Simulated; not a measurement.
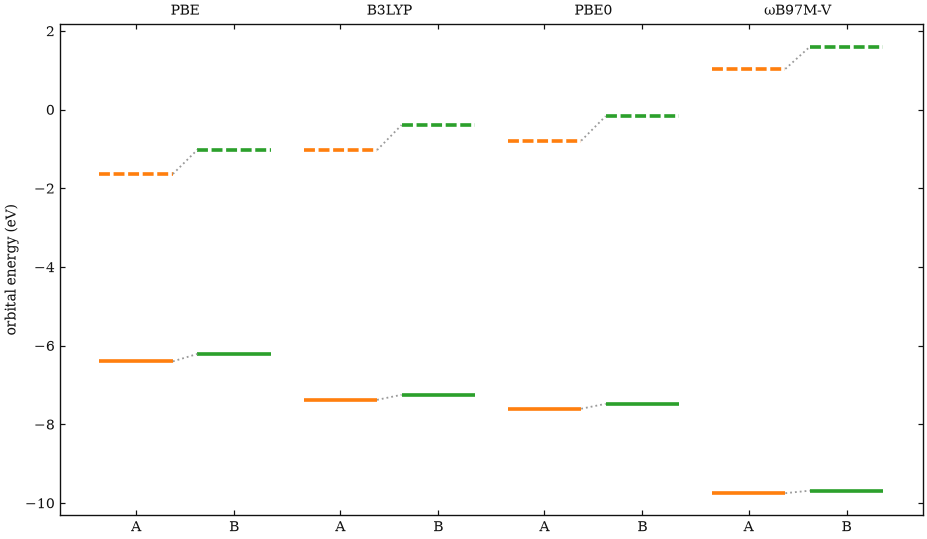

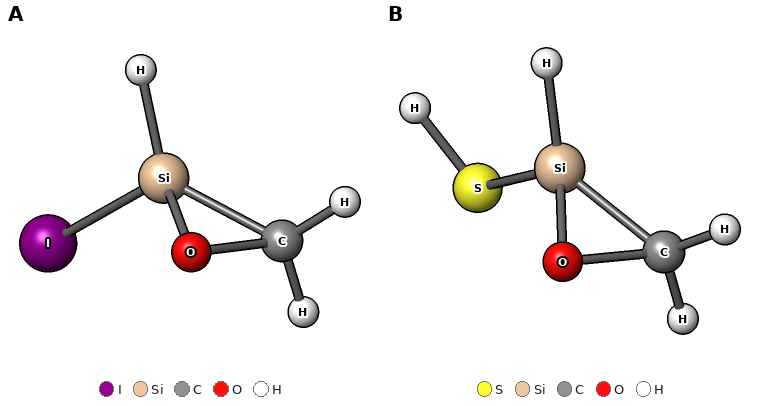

One change: A, CH₃IOSi (SMILES I[Si@@H]1CO1), becomes B, CH₄OSSi (SMILES S[Si@@H]1CO1). I on Si is replaced by SH. HOMO (solid) and LUMO (dashed) computed in def2-TZVPP at PBE0-D4/def2-TZVP geometries, both minima by their frequencies, gas phase. Empty levels above zero depend strongly on the basis.

What does the change do to HOMO and LUMO?

PBE: the HOMO rises by 0.19 eV, the LUMO rises by 0.62 eV, and the separation goes from 4.76 to 5.19 eV. B3LYP: the HOMO rises by 0.13 eV, the LUMO rises by 0.64 eV, and the separation goes from 6.35 to 6.86 eV. PBE0: the HOMO rises by 0.12 eV, the LUMO rises by 0.63 eV, and the separation goes from 6.81 to 7.31 eV. ωB97M-V: the HOMO rises by 0.06 eV, the LUMO rises by 0.56 eV, and the separation goes from 10.78 to 11.28 eV.

Do the functionals agree on the effect?

They agree on the direction for both levels; the HOMO shift lies between 0.06 and 0.19 eV and the LUMO shift between 0.56 and 0.64 eV, while the separations themselves differ by up to 6.1 eV between functionals.

Known limits of this run: core potentials past krypton; spin-orbit coupling is left out, and with I it can shift these values.
